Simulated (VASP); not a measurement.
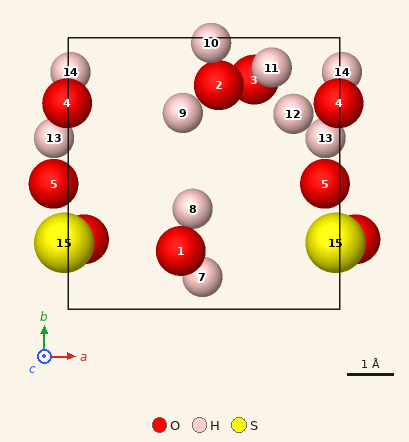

*The input geometry (spheres-only view of the cell of the calculation, along the c axis; atoms are numbered from 1 in the order of the input).*

**Molecular dynamics, with input and output: H$_{8}$SO$_{6}$ (part 1 of 6)**

The run: molecular dynamics of H$_{8}$SO$_{6}$ (disordered cell, 15 atoms in the cell). Method and program: Kohn-Sham DFT of a periodic cell, PBE with D3(BJ), VASP PAW PBE potentials, recommended, no spin polarisation (VASP 6.6.1).

It belongs to a series of runs on one base structure; here: dynamics from the last frame of the run before.

INCAR
```
SYSTEM = H8SO6
PREC = Accurate
ENCUT = 520
EDIFF = 1E-5
ISMEAR = -1
SIGMA = 0.02
LREAL = Auto
LASPH = .True.
NELM = 60
ALGO = Normal
ISIF = 2
LWAVE = .False.
LCHARG = .True.
GGA = PE
IVDW = 12
IBRION = 0
NSW = 40
POTIM = 0.75
TEBEG = 1500.0
TEEND = 1500.0
ISYM = 0
NELMIN = 4
RANDOM_SEED = 246443 0 0
MDALGO = 3
LANGEVIN_GAMMA = 50 50 50
```

KPOINTS
```
regular mesh
0
Gamma
  1 1 1
  0 0 0
```

POSCAR
```
H8SO6
1.0
    5.9758290000      0.0000000000      0.0000000000
    0.0000000000      5.9758290000      0.0000000000
    0.0000000000      0.0000000000      5.9758290000
O H S
6 8 1
Direct
    0.4140595400      0.2148511200      0.5142018800
    0.5542217400      0.8254972400      0.6966605000
    0.6845724100      0.8461997800      0.2787411400
   -0.0045867800      0.7589685800     -0.1165144100
   -0.0547126000      0.4623921500      0.4701154700
    0.0577315700      0.2579029000      0.1735770900
    0.4939718300      0.1192929200      0.3898562800
    0.4576680600      0.3702579700      0.4684004800
    0.4216688700      0.7234427300      0.6887477000
    0.5260154000      0.9813113400      0.7328110200
    0.7495020200      0.8907708900      0.4288151300
    0.8291690000      0.7201110000      0.2223629800
   -0.0527308000      0.6309630700     -0.2054546400
    0.0078128500      0.8738249200     -0.2312777900
   -0.0151985300      0.2450605200      0.3913944300
```

Hardware: 1 thread of Intel Xeon (Granite Rapids), 64 GiB of memory available, shared host.

Command:
```bash
cat potpaw_PBE.64/O/POTCAR potpaw_PBE.64/H/POTCAR potpaw_PBE.64/S/POTCAR > POTCAR
mpirun -np 1 vasp_gam > vasp.out
```

OSZICAR
```
N       E                     dE             d eps       ncg     rms          rms(c)
DAV:   1     0.520434160569E+03    0.52043E+03   -0.26147E+04    66   0.135E+03
DAV:   2    -0.225731599838E+02   -0.54301E+03   -0.51154E+03    84   0.328E+02
DAV:   3    -0.816451278049E+02   -0.59072E+02   -0.58708E+02    84   0.125E+02
DAV:   4    -0.827460712409E+02   -0.11009E+01   -0.10994E+01    76   0.197E+01
DAV:   5    -0.827657520038E+02   -0.19681E-01   -0.19666E-01    84   0.243E+00    0.450E+01
DAV:   6    -0.733727172113E+02    0.93930E+01   -0.36651E+01    76   0.339E+01    0.238E+01
DAV:   7    -0.731493360743E+02    0.22338E+00   -0.19888E+00    84   0.862E+00    0.917E+00
DAV:   8    -0.730412263017E+02    0.10811E+00   -0.21237E-01    84   0.310E+00    0.205E+00
DAV:   9    -0.730294537093E+02    0.11773E-01   -0.41159E-02    84   0.138E+00    0.447E-01
DAV:  10    -0.730298189761E+02   -0.36527E-03   -0.34691E-03    76   0.442E-01    0.270E-01
DAV:  11    -0.730299749885E+02   -0.15601E-03   -0.27045E-03    84   0.433E-01    0.941E-02
DAV:  12    -0.730299637762E+02    0.11212E-04   -0.68087E-04    68   0.173E-01    0.558E-02
DAV:  13    -0.730299351471E+02    0.28629E-04   -0.97405E-05    84   0.639E-02    0.337E-02
DAV:  14    -0.730299144838E+02    0.20663E-04   -0.42959E-05    68   0.441E-02    0.164E-02
DAV:  15    -0.730299109998E+02    0.34840E-05   -0.73904E-06    52   0.250E-02
      1 T=  1476. E= -.70746997E+02 F= -.73608580E+02 E0= -.73608580E+02  EK= 0.28616E+01 SP= 0.00E+00 SK= 0.00E+00
       N       E                     dE             d eps       ncg     rms          rms(c)
DAV:   1    -0.730325596777E+02   -0.26452E-02   -0.95032E+00    68   0.195E+01    0.133E+00
DAV:   2    -0.730420151975E+02   -0.94555E-02   -0.26200E-01    84   0.297E+00    0.857E-01
DAV:   3    -0.730402019621E+02    0.18132E-02   -0.17906E-02    84   0.851E-01    0.421E-01
DAV:   4    -0.730400258416E+02    0.17612E-03   -0.33633E-03    84   0.379E-01    0.188E-01
DAV:   5    -0.730400189349E+02    0.69066E-05   -0.83151E-04    84   0.194E-01    0.292E-02
DAV:   6    -0.730400207335E+02   -0.17986E-05   -0.12396E-04    84   0.677E-02    0.213E-02
DAV:   7    -0.730400149555E+02    0.57781E-05   -0.11018E-05    60   0.282E-02
      2 T=  1423. E= -.70857301E+02 F= -.73617147E+02 E0= -.73617147E+02  EK= 0.27598E+01 SP= 0.00E+00 SK= 0.00E+00
       N       E                     dE             d eps       ncg     rms          rms(c)
DAV:   1    -0.728409057632E+02    0.19911E+00   -0.17695E+00    82   0.962E+00    0.597E-01
DAV:   2    -0.728478927845E+02   -0.69870E-02   -0.10871E-01    76   0.194E+00    0.412E-01
DAV:   3    -0.728473535477E+02    0.53924E-03   -0.62231E-03    84   0.524E-01    0.205E-01
DAV:   4    -0.728473088274E+02    0.44720E-04   -0.93871E-04    76   0.222E-01    0.117E-01
DAV:   5    -0.728473155671E+02   -0.67397E-05   -0.28699E-04    84   0.119E-01    0.181E-02
DAV:   6    -0.728473142262E+02    0.13409E-05   -0.49214E-05    76   0.474E-02
      3 T=  1323. E= -.70857317E+02 F= -.73422442E+02 E0= -.73422442E+02  EK= 0.25651E+01 SP= 0.00E+00 SK= 0.00E+00
       N       E                     dE             d eps       ncg     rms          rms(c)
DAV:   1    -0.726611951575E+02    0.18612E+00   -0.12321E+00    74   0.819E+00    0.625E-01
DAV:   2    -0.726672395385E+02   -0.60444E-02   -0.96752E-02    76   0.187E+00    0.349E-01
DAV:   3    -0.726668616110E+02    0.37793E-03   -0.35696E-03    84   0.375E-01    0.203E-01
DAV:   4    -0.726667694023E+02    0.92209E-04   -0.47117E-04    84   0.153E-01    0.996E-02
DAV:   5    -0.726667632042E+02    0.61981E-05   -0.15641E-04    84   0.876E-02    0.211E-02
DAV:   6    -0.726667624792E+02    0.72500E-06   -0.48477E-05    84   0.431E-02
      4 T=  1315. E= -.70691309E+02 F= -.73240657E+02 E0= -.73240657E+02  EK= 0.25493E+01 SP= 0.00E+00 SK= 0.00E+00
       N       E                     dE             d eps       ncg     rms          rms(c)
DAV:   1    -0.731032574073E+02   -0.43649E+00   -0.14976E+00    84   0.934E+00    0.595E-01
DAV:   2    -0.731148013363E+02   -0.11544E-01   -0.14810E-01    76   0.217E+00    0.532E-01
DAV:   3    -0.731142148428E+02    0.58649E-03   -0.27282E-03    84   0.339E-01    0.409E-01
DAV:   4    -0.731140161897E+02    0.19865E-03   -0.74455E-04    76   0.197E-01    0.167E-01
DAV:   5    -0.731139693852E+02    0.46805E-04   -0.44679E-04    84   0.151E-01    0.272E-02
DAV:   6    -0.731139705270E+02   -0.11418E-05   -0.71296E-05    84   0.539E-02
      5 T=  1443. E= -.70889757E+02 F= -.73686997E+02 E0= -.73686997E+02  EK= 0.27972E+01 SP= 0.00E+00 SK= 0.00E+00
       N       E                     dE             d eps       ncg     rms          rms(c)
DAV:   1    -0.736758487119E+02   -0.56188E+00   -0.14058E+00    67   0.956E+00    0.705E-01
DAV:   2    -0.736868654681E+02   -0.11017E-01   -0.18455E-01    84   0.258E+00    0.405E-01
DAV:   3    -0.736865954725E+02    0.27000E-03   -0.55681E-03    84   0.465E-01    0.240E-01
DAV:   4    -0.736864936664E+02    0.10181E-03   -0.77108E-04    84   0.212E-01    0.123E-01
DAV:   5    -0.736864973100E+02   -0.36436E-05   -0.25595E-04    84   0.110E-01    0.294E-02
DAV:   6    -0.736864892811E+02    0.80289E-05   -0.82685E-05    84   0.620E-02
      6 T=  1508. E= -.71336226E+02 F= -.74259197E+02 E0= -.74259197E+02  EK= 0.29230E+01 SP= 0.00E+00 SK= 0.00E+00
       N       E                     dE             d eps       ncg     rms          rms(c)
DAV:   1    -0.737374127805E+02   -0.50915E-01   -0.57988E-01    75   0.777E+00    0.429E-01
DAV:   2    -0.737508859885E+02   -0.13473E-01   -0.14846E-01    84   0.232E+00    0.310E-01
DAV:   3    -0.737506110767E+02    0.27491E-03   -0.26000E-03    84   0.336E-01    0.200E-01
DAV:   4    -0.737506163683E+02   -0.52915E-05   -0.24348E-04    84   0.113E-01    0.102E-01
DAV:   5    -0.737506290809E+02   -0.12713E-04   -0.12888E-04    84   0.895E-02    0.177E-02
DAV:   6    -0.737506329416E+02   -0.38607E-05   -0.41520E-05    84   0.415E-02
      7 T=  1471. E= -.71470629E+02 F= -.74323298E+02 E0= -.74323298E+02  EK= 0.28527E+01 SP= 0.00E+00 SK= 0.00E+00
       N       E                     dE             d eps       ncg     rms          rms(c)
DAV:   1    -0.733769768206E+02    0.37365E+00   -0.95812E-01    84   0.866E+00    0.480E-01
DAV:   2    -0.733922766495E+02   -0.15300E-01   -0.17001E-01    84   0.235E+00    0.403E-01
DAV:   3    -0.733919475001E+02    0.32915E-03   -0.20420E-03    84   0.290E-01    0.292E-01
DAV:   4    -0.733918069281E+02    0.14057E-03   -0.84572E-04    84   0.195E-01    0.965E-02
DAV:   5    -0.733918182098E+02   -0.11282E-04   -0.19113E-04    92   0.996E-02    0.227E-02
DAV:   6    -0.733918211069E+02   -0.28971E-05   -0.28329E-05    84   0.337E-02
      8 T=  1330. E= -.71385633E+02 F= -.73965062E+02 E0= -.73965062E+02  EK= 0.25794E+01 SP= 0.00E+00 SK= 0.00E+00
       N       E                     dE             d eps       ncg     rms          rms(c)
DAV:   1    -0.728908951154E+02    0.50092E+00   -0.87206E-01    82   0.781E+00    0.706E-01
DAV:   2    -0.729013506577E+02   -0.10456E-01   -0.11974E-01    76   0.208E+00    0.262E-01
DAV:   3    -0.729011032607E+02    0.24740E-03   -0.20630E-03    84   0.325E-01    0.157E-01
DAV:   4    -0.729010639033E+02    0.39357E-04   -0.46839E-04    84   0.145E-01    0.686E-02
DAV:   5    -0.729010689107E+02   -0.50074E-05   -0.91417E-05    84   0.703E-02
      9 T=  1116. E= -.71311211E+02 F= -.73475797E+02 E0= -.73475797E+02  EK= 0.21646E+01 SP= 0.00E+00 SK= 0.00E+00
       N       E                     dE             d eps       ncg     rms          rms(c)
DAV:   1    -0.726802461400E+02    0.22082E+00   -0.13156E+00    84   0.846E+00    0.481E-01
DAV:   2    -0.726864560564E+02   -0.62099E-02   -0.87431E-02    76   0.174E+00    0.342E-01
DAV:   3    -0.726860087700E+02    0.44729E-03   -0.29128E-03    84   0.366E-01    0.216E-01
DAV:   4    -0.726859349841E+02    0.73786E-04   -0.43339E-04    76   0.160E-01    0.107E-01
DAV:   5    -0.726859252668E+02    0.97174E-05   -0.19763E-04    84   0.103E-01    0.150E-02
DAV:   6    -0.726859231557E+02    0.21111E-05   -0.37936E-05    76   0.399E-02
     10 T=  1072. E= -.71184771E+02 F= -.73262393E+02 E0= -.73262393E+02  EK= 0.20776E+01 SP= 0.00E+00 SK= 0.00E+00
       N       E                     dE             d eps       ncg     rms          rms(c)
DAV:   1    -0.729303314836E+02   -0.24441E+00   -0.17028E+00    66   0.927E+00    0.681E-01
DAV:   2    -0.729371069353E+02   -0.67755E-02   -0.10676E-01    84   0.202E+00    0.344E-01
DAV:   3    -0.729367677822E+02    0.33915E-03   -0.49710E-03    84   0.483E-01    0.199E-01
DAV:   4    -0.729367487381E+02    0.19044E-04   -0.63165E-04    84   0.187E-01    0.885E-02
DAV:   5    -0.729367799006E+02   -0.31162E-04   -0.16875E-04    84   0.977E-02    0.158E-02
DAV:   6    -0.729367837404E+02   -0.38398E-05   -0.33836E-05    84   0.369E-02
     11 T=  1206. E= -.71174921E+02 F= -.73512971E+02 E0= -.73512971E+02  EK= 0.23381E+01 SP= 0.00E+00 SK= 0.00E+00
       N       E                     dE             d eps       ncg     rms          rms(c)
DAV:   1    -0.732519520145E+02   -0.31517E+00   -0.13096E+00    84   0.838E+00    0.517E-01
DAV:   2    -0.732614507468E+02   -0.94987E-02   -0.10897E-01    84   0.196E+00    0.399E-01
DAV:   3    -0.732613447953E+02    0.10595E-03   -0.19804E-03    84   0.275E-01    0.288E-01
DAV:   4    -0.732613720550E+02   -0.27260E-04   -0.41202E-04    84   0.150E-01    0.140E-01
DAV:   5    -0.732613874845E+02   -0.15430E-04   -0.16812E-04    92   0.104E-01    0.273E-02
DAV:   6    -0.732613860524E+02    0.14321E-05   -0.10771E-04    84   0.690E-02    0.138E-02
DAV:   7    -0.732613853714E+02    0.68097E-06   -0.53174E-06    44   0.187E-02
     12 T=  1330. E= -.71256127E+02 F= -.73835529E+02 E0= -.73835529E+02  EK= 0.25794E+01 SP= 0.00E+00 SK= 0.00E+00
       N       E                     dE             d eps       ncg     rms          rms(c)
DAV:   1    -0.734840588178E+02   -0.22267E+00   -0.15637E+00    82   0.904E+00    0.524E-01
DAV:   2    -0.734932701293E+02   -0.92113E-02   -0.11377E-01    84   0.190E+00    0.432E-01
DAV:   3    -0.734927124295E+02    0.55770E-03   -0.33226E-03    84   0.363E-01    0.292E-01
DAV:   4    -0.734926403499E+02    0.72080E-04   -0.42613E-04    76   0.141E-01    0.143E-01
DAV:   5    -0.734926259096E+02    0.14440E-04   -0.31291E-04    84   0.116E-01    0.155E-02
DAV:   6    -0.734926278138E+02   -0.19043E-05   -0.38244E-05    76   0.369E-02
     13 T=  1358. E= -.71432914E+02 F= -.74065514E+02 E0= -.74065514E+02  EK= 0.26326E+01 SP= 0.00E+00 SK= 0.00E+00
       N       E                     dE             d eps       ncg     rms          rms(c)
DAV:   1    -0.736618873592E+02   -0.16926E+00   -0.11257E+00    74   0.781E+00    0.435E-01
DAV:   2    -0.736712802826E+02   -0.93929E-02   -0.11255E-01    84   0.186E+00    0.295E-01
DAV:   3    -0.736708942034E+02    0.38608E-03   -0.47468E-03    84   0.408E-01    0.165E-01
DAV:   4    -0.736708959332E+02   -0.17298E-05   -0.30131E-04    84   0.124E-01    0.100E-01
DAV:   5    -0.736709053437E+02   -0.94106E-05   -0.18460E-04    84   0.955E-02    0.188E-02
DAV:   6    -0.736709058265E+02   -0.48279E-06   -0.54893E-05    84   0.461E-02
     14 T=  1353. E= -.71619343E+02 F= -.74243201E+02 E0= -.74243201E+02  EK= 0.26239E+01 SP= 0.00E+00 SK= 0.00E+00
       N       E                     dE             d eps       ncg     rms          rms(c)
DAV:   1    -0.737267585044E+02   -0.55853E-01   -0.11566E+00    82   0.842E+00    0.453E-01
DAV:   2    -0.737377192304E+02   -0.10961E-01   -0.12616E-01    76   0.206E+00    0.366E-01
DAV:   3    -0.737374384029E+02    0.28083E-03   -0.22850E-03    84   0.311E-01    0.257E-01
DAV:   4    -0.737373658548E+02    0.72548E-04   -0.33675E-04    76   0.137E-01    0.125E-01
DAV:   5    -0.737373603044E+02    0.55504E-05   -0.28788E-04    84   0.124E-01    0.171E-02
DAV:   6    -0.737373630805E+02   -0.27761E-05   -0.42052E-05    76   0.409E-02
     15 T=  1312. E= -.71764679E+02 F= -.74309003E+02 E0= -.74309003E+02  EK= 0.25443E+01 SP= 0.00E+00 SK= 0.00E+00
       N       E                     dE             d eps       ncg     rms          rms(c)
DAV:   1    -0.734905485124E+02    0.24681E+00   -0.11716E+00    82   0.861E+00    0.576E-01
DAV:   2    -0.735002856521E+02   -0.97371E-02   -0.10570E-01    84   0.191E+00    0.353E-01
DAV:   3    -0.734997302668E+02    0.55539E-03   -0.27334E-03    84   0.337E-01    0.231E-01
DAV:   4    -0.734996781186E+02    0.52148E-04   -0.32893E-04    84   0.127E-01    0.128E-01
DAV:   5    -0.734996878988E+02   -0.97803E-05   -0.17460E-04    84   0.100E-01    0.317E-02
DAV:   6    -0.734996911159E+02   -0.32171E-05   -0.32050E-05    84   0.420E-02
     16 T=  1213. E= -.71718664E+02 F= -.74070550E+02 E0= -.74070550E+02  EK= 0.23519E+01 SP= 0.00E+00 SK= 0.00E+00
       N       E                     dE             d eps       ncg     rms          rms(c)
DAV:   1    -0.735357534357E+02   -0.36066E-01   -0.24776E+00    66   0.106E+01    0.705E-01
DAV:   2    -0.735393522169E+02   -0.35988E-02   -0.12931E-01    84   0.227E+00    0.506E-01
DAV:   3    -0.735386149955E+02    0.73722E-03   -0.13882E-02    84   0.704E-01    0.289E-01
DAV:   4    -0.735384680084E+02    0.14699E-03   -0.17425E-03    84   0.308E-01    0.177E-01
DAV:   5    -0.735383561819E+02    0.11183E-03   -0.47987E-04    84   0.180E-01    0.565E-02
DAV:   6    -0.735383309662E+02    0.25216E-04   -0.24511E-04    84   0.107E-01    0.229E-02
DAV:   7    -0.735383283683E+02    0.25978E-05   -0.62997E-05    84   0.467E-02
     17 T=  1311. E= -.71567161E+02 F= -.74108571E+02 E0= -.74108571E+02  EK= 0.25414E+01 SP= 0.00E+00 SK= 0.00E+00
       N       E                     dE             d eps       ncg     rms          rms(c)
DAV:   1    -0.739413303658E+02   -0.40300E+00   -0.11004E+00    68   0.856E+00    0.523E-01
DAV:   2    -0.739558919336E+02   -0.14562E-01   -0.17146E-01    84   0.240E+00    0.390E-01
DAV:   3    -0.739553726000E+02    0.51933E-03   -0.32159E-03    84   0.370E-01    0.263E-01
DAV:   4    -0.739552072717E+02    0.16533E-03   -0.68571E-04    76   0.183E-01    0.130E-01
DAV:   5    -0.739551880551E+02    0.19217E-04   -0.19193E-04    84   0.111E-01    0.295E-02
DAV:   6    -0.739551917702E+02   -0.37151E-05   -0.38385E-05    76   0.486E-02
     18 T=  1439. E= -.71735194E+02 F= -.74525023E+02 E0= -.74525023E+02  EK= 0.27898E+01 SP= 0.00E+00 SK= 0.00E+00
       N       E                     dE             d eps       ncg     rms          rms(c)
DAV:   1    -0.740171041644E+02   -0.61916E-01   -0.85322E-01    82   0.846E+00    0.445E-01
DAV:   2    -0.740336874215E+02   -0.16583E-01   -0.17039E-01    76   0.240E+00    0.297E-01
DAV:   3    -0.740334311012E+02    0.25632E-03   -0.16371E-03    84   0.292E-01    0.203E-01
DAV:   4    -0.740334628908E+02   -0.31790E-04   -0.86262E-04    76   0.200E-01    0.995E-02
DAV:   5    -0.740334820232E+02   -0.19132E-04   -0.99358E-05    92   0.954E-02    0.419E-02
DAV:   6    -0.740334967721E+02   -0.14749E-04   -0.60502E-05    84   0.599E-02    0.136E-02
DAV:   7    -0.740334957764E+02    0.99571E-06   -0.86660E-06    36   0.237E-02
     19 T=  1347. E= -.71991601E+02 F= -.74603193E+02 E0= -.74603193E+02  EK= 0.26116E+01 SP= 0.00E+00 SK= 0.00E+00
       N       E                     dE             d eps       ncg     rms          rms(c)
DAV:   1    -0.737574658194E+02    0.27603E+00   -0.89487E-01    84   0.775E+00    0.447E-01
DAV:   2    -0.737665721776E+02   -0.91064E-02   -0.11109E-01    76   0.205E+00    0.277E-01
DAV:   3    -0.737664079283E+02    0.16425E-03   -0.37487E-03    84   0.398E-01    0.153E-01
DAV:   4    -0.737664045386E+02    0.33897E-05   -0.28377E-04    76   0.153E-01    0.923E-02
DAV:   5    -0.737664182288E+02   -0.13690E-04   -0.13615E-04    68   0.104E-01    0.324E-02
DAV:   6    -0.737664155272E+02    0.27016E-05   -0.50005E-05    84   0.544E-02
     20 T=  1183. E= -.72042625E+02 F= -.74336235E+02 E0= -.74336235E+02  EK= 0.22936E+01 SP= 0.00E+00 SK= 0.00E+00
       N       E                     dE             d eps       ncg     rms          rms(c)
DAV:   1    -0.734517541165E+02    0.31466E+00   -0.88770E-01    84   0.741E+00    0.451E-01
DAV:   2    -0.734605737984E+02   -0.88197E-02   -0.10336E-01    76   0.190E+00    0.282E-01
DAV:   3    -0.734603437888E+02    0.23001E-03   -0.18753E-03    84   0.290E-01    0.181E-01
DAV:   4    -0.734603043664E+02    0.39422E-04   -0.35525E-04    92   0.161E-01    0.963E-02
DAV:   5    -0.734602865171E+02    0.17849E-04   -0.13894E-04    92   0.113E-01    0.241E-02
DAV:   6    -0.734602892790E+02   -0.27619E-05   -0.43915E-05    76   0.457E-02
     21 T=  1034. E= -.72026173E+02 F= -.74030602E+02 E0= -.74030602E+02  EK= 0.20044E+01 SP= 0.00E+00 SK= 0.00E+00
       N       E                     dE             d eps       ncg     rms          rms(c)
DAV:   1    -0.733317623992E+02    0.12852E+00   -0.12762E+00    84   0.819E+00    0.457E-01
DAV:   2    -0.733380373961E+02   -0.62750E-02   -0.81627E-02    76   0.171E+00    0.299E-01
DAV:   3    -0.733375806766E+02    0.45672E-03   -0.30832E-03    84   0.407E-01    0.175E-01
DAV:   4    -0.733375861096E+02   -0.54330E-05   -0.37889E-04    76   0.162E-01    0.884E-02
DAV:   5    -0.733375959061E+02   -0.97965E-05   -0.11523E-04    84   0.974E-02    0.346E-02
DAV:   6    -0.733376027727E+02   -0.68665E-05   -0.28972E-05    60   0.412E-02
     22 T=  1067. E= -.71838963E+02 F= -.73908427E+02 E0= -.73908427E+02  EK= 0.20695E+01 SP= 0.00E+00 SK= 0.00E+00
       N       E                     dE             d eps       ncg     rms          rms(c)
DAV:   1    -0.732559747711E+02    0.81621E-01   -0.90216E-01    76   0.741E+00    0.400E-01
DAV:   2    -0.732633813789E+02   -0.74066E-02   -0.83610E-02    76   0.167E+00    0.211E-01
DAV:   3    -0.732632957227E+02    0.85656E-04   -0.13443E-03    84   0.232E-01    0.135E-01
DAV:   4    -0.732633008560E+02   -0.51333E-05   -0.35543E-04    68   0.146E-01    0.550E-02
DAV:   5    -0.732633150551E+02   -0.14199E-04   -0.97974E-05    84   0.803E-02    0.230E-02
DAV:   6    -0.732633143755E+02    0.67957E-06   -0.17499E-05    60   0.307E-02
     23 T=  1148. E= -.71608644E+02 F= -.73834321E+02 E0= -.73834321E+02  EK= 0.22257E+01 SP= 0.00E+00 SK= 0.00E+00
```

Run time: the PBE+D3(BJ) dynamics run behind this (15 atoms in its input) took 4.3 min of wall time on one MPI rank of Intel Xeon 6975P-C (Granite Rapids). The machine was shared with other jobs, which can slow a run.
